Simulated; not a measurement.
**C2H3GaS2: density, localisation and related maps**

Input

```
crystal:
  periodic: [false, false, false]
  atoms:
    - symbol: C
      position_ang: [0.129892, 0.037346, -0.380874]
    - symbol: C
      position_ang: [0.627322, 0.560316, -1.506865]
    - symbol: Ga
      position_ang: [-0.857729, -1.001411, 1.853476]
    - symbol: S
      position_ang: [1.062602, -1.047745, 0.718331]
    - symbol: S
      position_ang: [-1.548837, 0.338036, 0.208293]
    - symbol: H
      position_ang: [0.018806, 1.212390, -2.137400]
    - symbol: H
      position_ang: [1.651992, 0.345725, -1.818422]
    - symbol: H
      position_ang: [-1.433989, -1.607676, 3.156812]
basis:
  gaussian: {orbitals: def2-TZVPD}
hamiltonian: {xc: {name: PBE0}}
output: {forces: true, orbitals: {seedname: orbitals}}
```

Launched as:

```sh
dft run input.yaml --threads 2 --pin off --max-ram 4350MiB --events-out events.jsonl --progress --plain --runs-dir runs
```

Geometry: B3LYP-D3(BJ)/def2-SVP.

Computed with isolated molecule in a Gaussian basis; Kohn-Sham density functional theory, functional PBE0.

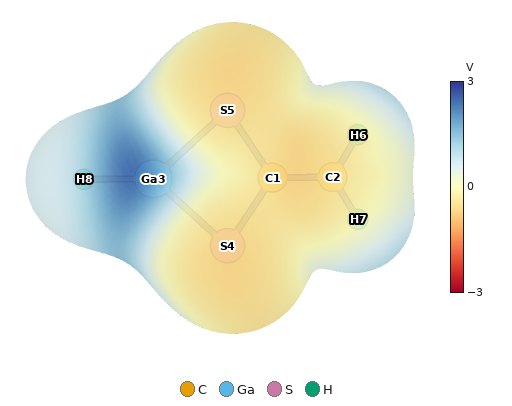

Figure 1. The molecular electrostatic potential painted on the density surface at 0.002 e/bohr³, seen across its widest extent; the colour scale runs from red (negative) to blue (positive).

> Where is the surface potential most negative and most positive?

The most negative region (about −0.7 V) lies over C1, C2, S4 and S5, the most positive (about +2.4 V) over Ga3.

> How polar is the molecule by this calculation?

Its dipole moment is 1.47 D.

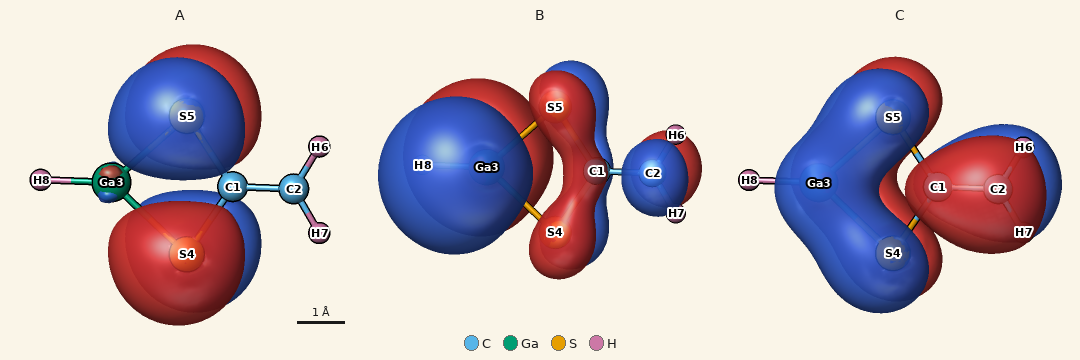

Figure 2. Three frontier orbitals at ±0.06 Å⁻³ᐟ² (blue and red are the two phases), in no order.

> Order the three orbitals by energy and name them.

A is the HOMO−1 (−7.29 eV). Its weight (Hirshfeld) is mainly on S4 (about 45 %) and S5 (about 45 %); it changes sign across the molecular plane (π type). C is the HOMO (−6.70 eV). Its weight (Hirshfeld) is mainly on C2 (about 30 %), S4 (about 20 %), S5 (about 20 %), C1 (about 15 %) and Ga3 (about 10 %); it changes sign across the molecular plane (π type); π-bonding across C1–C2, Ga3–S4 and Ga3–S5; π-antibonding (a node) across C1–S4 and C1–S5. B is the LUMO (−1.55 eV). Its weight (Hirshfeld) is mainly on Ga3 (about 65 %), S4 (about 10 %), S5 (about 10 %), H8 (about 5 %) and C2 (about 5 %); it changes sign across the molecular plane (π type).

> What is the HOMO–LUMO gap?

5.15 eV between the orbital energies.

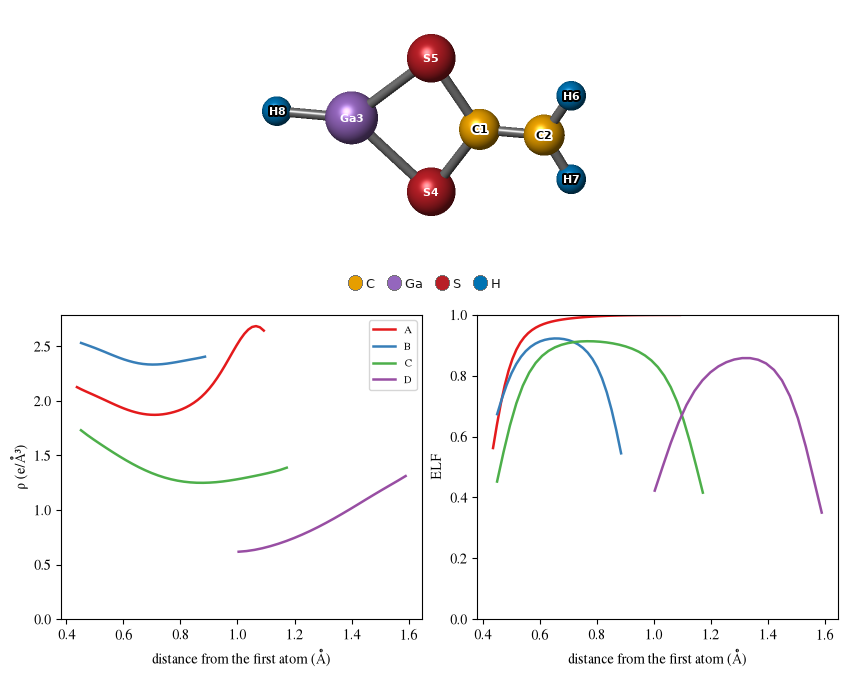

Figure 3. Total electron density and electron localisation function along straight lines between neighbouring atoms. The curves leave out the atomic cores. The structure is drawn too.

> Which curve belongs to which contact (C–C, C–H, C–S and Ga–S)? The first atom named is at distance zero.

Curve A: C–H (1.09 Å): the density is about 2 e/Å³ at the midpoint; the ELF climbs to about 1 towards the hydrogen, as it does in any bond to H: a covalent bond by its length. Curve B: C–C (1.34 Å): ρ is about 2.3 e/Å³ halfway; the ELF peaks at about 0.90 between the atoms: a multiple bond. Curve C: C–S (1.80 Å): ρ at the midpoint is about 1.3 e/Å³; the ELF peaks at about 0.90 between the atoms, as expected for a shared electron pair. Curve D: Ga–S (2.23 Å): ρ at the midpoint is about 0.67 e/Å³; the ELF peaks at about 0.85 in the valence shell of S, 0.9 Å from its nucleus, and is about 0.70 at the midpoint.

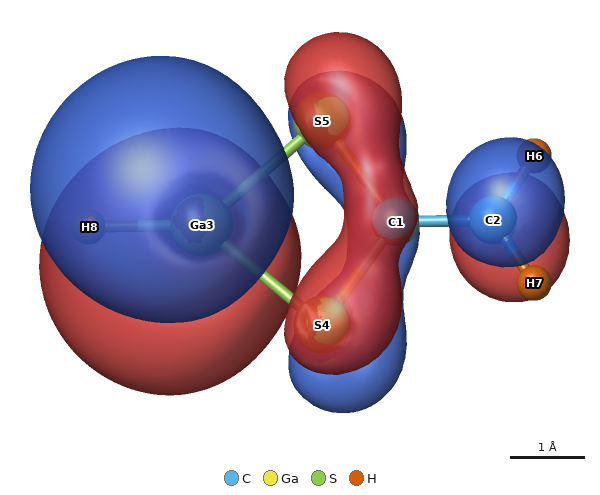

Figure 4. The LUMO at ±0.06 Å⁻³ᐟ² (blue and red are the two phases), seen at a tilt.

> Describe this orbital and give its energy.

Its weight (Hirshfeld) is mainly on Ga3 (about 65 %), S4 (about 10 %), S5 (about 10 %), H8 (about 5 %) and C2 (about 5 %); it changes sign across the molecular plane (π type). Its energy is −1.55 eV.

Timing: the run behind this (8 atoms in its input) took 26 s of wall time on 2 threads of Intel Xeon at 2.5 GHz (Skylake/Cascade Lake). The host was shared, so the time is rough. The program was a development build.
